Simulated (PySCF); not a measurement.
# H2O: NMR shifts at several levels of theory

Aim: compute the NMR shifts of H2O (`O`) at several levels, and see how far they spread and what each costs.

Computed with PySCF 2.14.0, with density-fitted response routines of our own, on a single molecule in the gas phase. Atoms are numbered from 0 throughout.

## (1) Starting geometry

3 atoms, charge 0, multiplicity 1; geometry from: GFN2-xTB.

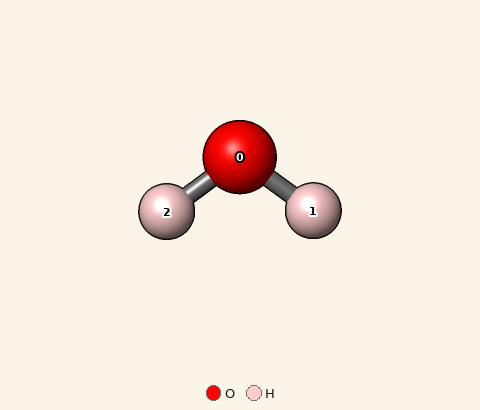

As it starts; oxygen red, hydrogen pink, atoms numbered.

## (2) Nuclear shieldings: mPW1PW91/6-311G**

What the job is given:

```
{"job": {"kind": "nmr", "xc": "mPW1PW91", "basis": "6-311G**", "pop": false}, "charge": 0, "multiplicity": 1}
O      0.004291     0.378521    -0.002555
H     -0.768585    -0.189524    -0.011120
H      0.775774    -0.191535     0.001121
```

Method: GIAO mPW1PW91/6-311G** NMR shielding, non-relativistic, gas phase.

Run with:

```bash
> OMP_NUM_THREADS=1 python probes_run.py task.json out
```

This one command runs all jobs of the session in turn.

Standard output:

```text
coarse grid: 2328 points
cycle   1  E = -76.3408053017  dE =  8.777e-03  |g| = 6.818e-01  |ddm| = 9.625e-01
cycle   2  E = -76.2828549023  dE =  5.795e-02  |g| = 9.032e-01  |ddm| = 8.052e-01
cycle   3  E = -76.4218879261  dE = -1.390e-01  |g| = 2.363e-02  |ddm| = 4.694e-01
cycle   4  E = -76.4219750817  dE = -8.716e-05  |g| = 3.499e-03  |ddm| = 1.062e-02
cycle   5  E = -76.4219767567  dE = -1.675e-06  |g| = 4.082e-04  |ddm| = 1.892e-03
final grid: 21952 points
cycle   6  E = -76.4250805869  dE = -1.209e-05  |g| = 1.535e-03  |ddm| = 6.742e-03
cycle   7  E = -76.4250805392  dE =  4.765e-08  |g| = 1.304e-03  |ddm| = 1.158e-03
cycle   8  E = -76.4250807845  dE = -2.453e-07  |g| = 3.472e-04  |ddm| = 7.523e-04
cycle   9  E = -76.4250808042  dE = -1.962e-08  |g| = 7.803e-06  |ddm| = 1.575e-04
cycle  10  E = -76.4250808042  dE = -1.315e-11  |g| = 1.930e-06  |ddm| = 5.971e-06
converged SCF energy = -76.4250808042

GIAO shielding tensors (ppm)
atom      isotropic    diamagn.    paramagn.     s11        s22        s33       span
  0 O      342.286     383.271     -40.985    318.159    348.673    360.026     41.867
  1 H       31.765      30.702       1.063     24.781     26.379     44.137     19.356
  2 H       31.764      30.699       1.065     24.780     26.378     44.135     19.355
```

Run time: 0.3 s. Hardware: 1 thread, shared host.

Shifts follow as δ = σ(reference) − σ, with reference shieldings (ppm) from runs at the same level and on the same kind of geometry: ¹H TMS 32.13, ¹⁷O H2O 342.3. The references are single molecules in the gas phase, so shifts against H2O, NH3, PH3, H3PO4 or CFCl3 are not on the usual liquid scales and can be off by tens of ppm. This molecule is itself the reference for ¹⁷O, where its shift is zero by definition. Atoms listed in one row are averaged.

```tsv
atoms	environment	σ (ppm)	δ (ppm)
H1, H2	hydrogen on an oxygen	31.76	0.37
O0	oxygen bonded to 2 H	342.3	0.0
```

## (3) Shielding tensors: WP04/6-311G**

What the job is given:

```
{"job": {"kind": "nmr", "xc": "WP04", "basis": "6-311G**", "pop": false}, "charge": 0, "multiplicity": 1}
O      0.004291     0.378521    -0.002555
H     -0.768585    -0.189524    -0.011120
H      0.775774    -0.191535     0.001121
```

With the program's defaults for keys left out, this is: GIAO WP04/6-311G** NMR shielding, non-relativistic, gas phase.

Standard output:

```text
coarse grid: 2328 points
cycle   1  E = -77.8238492206  dE =  7.669e-02  |g| = 9.750e-01  |ddm| = 9.943e-01
cycle   2  E = -77.6194667423  dE =  2.044e-01  |g| = 1.424e+00  |ddm| = 1.219e+00
cycle   3  E = -77.9804542220  dE = -3.610e-01  |g| = 4.454e-02  |ddm| = 8.057e-01
cycle   4  E = -77.9808403795  dE = -3.862e-04  |g| = 5.978e-03  |ddm| = 2.245e-02
cycle   5  E = -77.9808451987  dE = -4.819e-06  |g| = 9.537e-04  |ddm| = 2.851e-03
final grid: 21952 points
cycle   6  E = -77.9847667797  dE = -1.993e-05  |g| = 1.365e-03  |ddm| = 8.109e-03
cycle   7  E = -77.9847668811  dE = -1.014e-07  |g| = 5.470e-04  |ddm| = 6.023e-04
cycle   8  E = -77.9847668867  dE = -5.611e-09  |g| = 5.254e-04  |ddm| = 4.573e-04
cycle   9  E = -77.9847669299  dE = -4.313e-08  |g| = 2.799e-05  |ddm| = 2.468e-04
cycle  10  E = -77.9847669300  dE = -1.230e-10  |g| = 2.456e-06  |ddm| = 1.520e-05
converged SCF energy = -77.9847669300

GIAO shielding tensors (ppm)
atom      isotropic    diamagn.    paramagn.     s11        s22        s33       span
  0 O      327.556     386.797     -59.241    300.825    327.880    353.962     53.136
  1 H       31.837      30.672       1.165     25.061     26.901     43.548     18.487
  2 H       31.836      30.669       1.167     25.061     26.900     43.546     18.486
```

It took 0.3 s on 1 thread, shared host.

In short: δ O0 0.0, H1 0.63 ppm (means over like atoms).

## (4) NMR shieldings: B97-2/6-311G**

What the job is given:

```
{"job": {"kind": "nmr", "xc": "B97-2", "basis": "6-311G**", "pop": false}, "charge": 0, "multiplicity": 1}
O      0.004291     0.378521    -0.002555
H     -0.768585    -0.189524    -0.011120
H      0.775774    -0.191535     0.001121
```

Level: GIAO B97-2/6-311G** NMR shielding, non-relativistic, gas phase.

Standard output:

```text
coarse grid: 2328 points
cycle   1  E = -76.3285813544  dE =  1.584e-02  |g| = 6.929e-01  |ddm| = 9.660e-01
cycle   2  E = -76.2608994542  dE =  6.768e-02  |g| = 9.354e-01  |ddm| = 8.431e-01
cycle   3  E = -76.4132612342  dE = -1.524e-01  |g| = 2.311e-02  |ddm| = 5.003e-01
cycle   4  E = -76.4133476019  dE = -8.637e-05  |g| = 4.078e-03  |ddm| = 1.107e-02
cycle   5  E = -76.4133497722  dE = -2.170e-06  |g| = 5.609e-04  |ddm| = 1.915e-03
final grid: 21952 points
cycle   6  E = -76.4199234524  dE = -1.462e-05  |g| = 1.140e-03  |ddm| = 7.141e-03
cycle   7  E = -76.4199234917  dE = -3.931e-08  |g| = 3.074e-04  |ddm| = 4.295e-04
cycle   8  E = -76.4199234925  dE = -7.138e-10  |g| = 2.815e-04  |ddm| = 2.679e-04
cycle   9  E = -76.4199235053  dE = -1.286e-08  |g| = 7.167e-06  |ddm| = 1.337e-04
cycle  10  E = -76.4199235053  dE = -9.379e-12  |g| = 1.119e-06  |ddm| = 4.281e-06
converged SCF energy = -76.4199235053

GIAO shielding tensors (ppm)
atom      isotropic    diamagn.    paramagn.     s11        s22        s33       span
  0 O      340.549     383.264     -42.715    316.029    346.732    358.886     42.858
  1 H       31.847      30.753       1.094     24.896     26.532     44.113     19.217
  2 H       31.846      30.750       1.096     24.895     26.532     44.111     19.216
```

Wall time 0.2 s (1 thread, shared host).

In short: δ O0 0.0, H1 0.35 ppm (means over like atoms).

## (5) NMR shieldings: BHandHLYP/6-311G**

What the job is given:

```
{"job": {"kind": "nmr", "xc": "BHandHLYP", "basis": "6-311G**", "pop": false}, "charge": 0, "multiplicity": 1}
O      0.004291     0.378521    -0.002555
H     -0.768585    -0.189524    -0.011120
H      0.775774    -0.191535     0.001121
```

Method: GIAO BHandHLYP/6-311G** NMR shielding, non-relativistic, gas phase.

Standard output:

```text
coarse grid: 2328 points
cycle   1  E = -76.3399020926  dE = -4.169e-02  |g| = 5.986e-01  |ddm| = 9.506e-01
cycle   2  E = -76.3405955568  dE = -6.935e-04  |g| = 6.204e-01  |ddm| = 6.078e-01
cycle   3  E = -76.4031442385  dE = -6.255e-02  |g| = 2.079e-02  |ddm| = 2.999e-01
cycle   4  E = -76.4032142613  dE = -7.002e-05  |g| = 3.452e-03  |ddm| = 8.032e-03
cycle   5  E = -76.4032170333  dE = -2.772e-06  |g| = 3.282e-04  |ddm| = 3.160e-03
final grid: 21952 points
cycle   6  E = -76.4049925438  dE = -4.859e-06  |g| = 1.407e-03  |ddm| = 3.832e-03
cycle   7  E = -76.4049926315  dE = -8.765e-08  |g| = 1.344e-03  |ddm| = 1.271e-03
cycle   8  E = -76.4049929133  dE = -2.818e-07  |g| = 9.454e-05  |ddm| = 6.236e-04
cycle   9  E = -76.4049929160  dE = -2.657e-09  |g| = 1.129e-05  |ddm| = 8.047e-05
cycle  10  E = -76.4049929160  dE = -4.243e-11  |g| = 2.009e-06  |ddm| = 1.041e-05
converged SCF energy = -76.4049929160

GIAO shielding tensors (ppm)
atom      isotropic    diamagn.    paramagn.     s11        s22        s33       span
  0 O      343.664     383.150     -39.486    320.749    348.852    361.390     40.641
  1 H       31.537      30.566       0.971     24.465     25.995     44.151     19.686
  2 H       31.536      30.563       0.973     24.465     25.995     44.149     19.685
```

Run time: 0.2 s. Hardware: 1 thread, shared host.

This run: δ O0 0.0, H1 0.76 ppm (means over like atoms).

## (6) Shielding tensors: CAM-B3LYP/6-311G**

What the job is given:

```
{"job": {"kind": "nmr", "xc": "CAM-B3LYP", "basis": "6-311G**", "pop": false}, "charge": 0, "multiplicity": 1}
O      0.004291     0.378521    -0.002555
H     -0.768585    -0.189524    -0.011120
H      0.775774    -0.191535     0.001121
```

Method: GIAO CAM-B3LYP/6-311G** NMR shielding, non-relativistic, gas phase.

Standard output:

```text
coarse grid: 2328 points
cycle   1  E = -76.3399534610  dE = -2.655e-02  |g| = 6.625e-01  |ddm| = 9.491e-01
cycle   2  E = -76.3229736798  dE =  1.698e-02  |g| = 7.612e-01  |ddm| = 6.893e-01
cycle   3  E = -76.4156564120  dE = -9.268e-02  |g| = 2.484e-02  |ddm| = 3.577e-01
cycle   4  E = -76.4157422254  dE = -8.581e-05  |g| = 3.684e-03  |ddm| = 8.704e-03
cycle   5  E = -76.4157450413  dE = -2.816e-06  |g| = 4.446e-04  |ddm| = 3.394e-03
final grid: 21952 points
cycle   6  E = -76.4188481180  dE = -8.622e-06  |g| = 1.702e-03  |ddm| = 4.908e-03
cycle   7  E = -76.4188481079  dE =  1.015e-08  |g| = 1.818e-03  |ddm| = 1.499e-03
cycle   8  E = -76.4188486113  dE = -5.035e-07  |g| = 9.918e-05  |ddm| = 8.178e-04
cycle   9  E = -76.4188486136  dE = -2.308e-09  |g| = 1.433e-05  |ddm| = 7.182e-05
cycle  10  E = -76.4188486137  dE = -6.192e-11  |g| = 2.801e-06  |ddm| = 1.377e-05
converged SCF energy = -76.4188486137

GIAO shielding tensors (ppm)
atom      isotropic    diamagn.    paramagn.     s11        s22        s33       span
  0 O      347.523     382.970     -35.447    324.634    355.959    361.975     37.342
  1 H       31.678      30.653       1.024     24.666     26.241     44.126     19.460
  2 H       31.677      30.650       1.026     24.665     26.241     44.124     19.459
```

It took 0.3 s on 1 thread, shared host.

In short: δ O0 0.0, H1 0.52 ppm (means over like atoms).

## (7) Nuclear shieldings: wB97X-D/6-311G**

What the job is given:

```
{"job": {"kind": "nmr", "xc": "wB97X-D", "basis": "6-311G**", "pop": false}, "charge": 0, "multiplicity": 1}
O      0.004291     0.378521    -0.002555
H     -0.768585    -0.189524    -0.011120
H      0.775774    -0.191535     0.001121
```

Level: GIAO wB97X-D/6-311G** NMR shielding, non-relativistic, gas phase.

Standard output:

```text
coarse grid: 2328 points
cycle   1  E = -76.3478978585  dE = -4.748e-02  |g| = 6.476e-01  |ddm| = 9.535e-01
cycle   2  E = -76.3486316489  dE = -7.338e-04  |g| = 6.766e-01  |ddm| = 6.280e-01
cycle   3  E = -76.4206975958  dE = -7.207e-02  |g| = 2.387e-02  |ddm| = 3.079e-01
cycle   4  E = -76.4207839627  dE = -8.637e-05  |g| = 4.547e-03  |ddm| = 1.016e-02
cycle   5  E = -76.4207888734  dE = -4.911e-06  |g| = 5.216e-04  |ddm| = 4.718e-03
final grid: 21952 points
cycle   6  E = -76.4230989196  dE = -2.056e-05  |g| = 2.041e-03  |ddm| = 1.112e-02
cycle   7  E = -76.4230991417  dE = -2.221e-07  |g| = 1.913e-03  |ddm| = 2.111e-03
cycle   8  E = -76.4230996949  dE = -5.533e-07  |g| = 1.600e-04  |ddm| = 9.029e-04
cycle   9  E = -76.4230997007  dE = -5.775e-09  |g| = 1.975e-05  |ddm| = 1.702e-04
cycle  10  E = -76.4230997008  dE = -1.300e-10  |g| = 4.183e-06  |ddm| = 3.589e-05
converged SCF energy = -76.4230997008

GIAO shielding tensors (ppm)
atom      isotropic    diamagn.    paramagn.     s11        s22        s33       span
  0 O      341.245     383.808     -42.563    316.723    345.984    361.029     44.307
  1 H       31.766      30.732       1.034     24.791     26.385     44.121     19.330
  2 H       31.765      30.729       1.036     24.790     26.385     44.119     19.329
```

Wall time 0.3 s (1 thread, shared host).

This run: δ O0 0.0, H1 0.46 ppm (means over like atoms).

(Continued in part 2 of 2.)
